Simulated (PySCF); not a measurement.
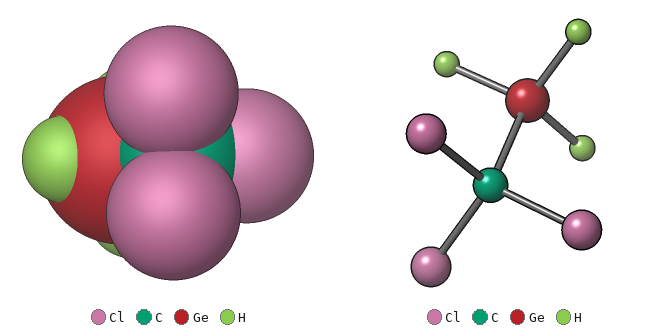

Figure drawn from computed geometries.

Both panels show the same species.

Describe the molecule.

It has 8 atoms: 1 carbon, 3 hydrogen, 3 chlorine and 1 germanium (CH₃Cl₃Ge). Its SMILES string is `Cl[C](Cl)(Cl)[GeH3]`. Among its groups: C–Cl bond. The point group is C3v. Coordination: 1 C tetrahedral; 1 Ge tetrahedral.

Cost: the PBE0-D3(BJ)/def2-SVP geometry optimisation behind this (8 atoms in its input) took 27 s on one thread (processor not recorded).
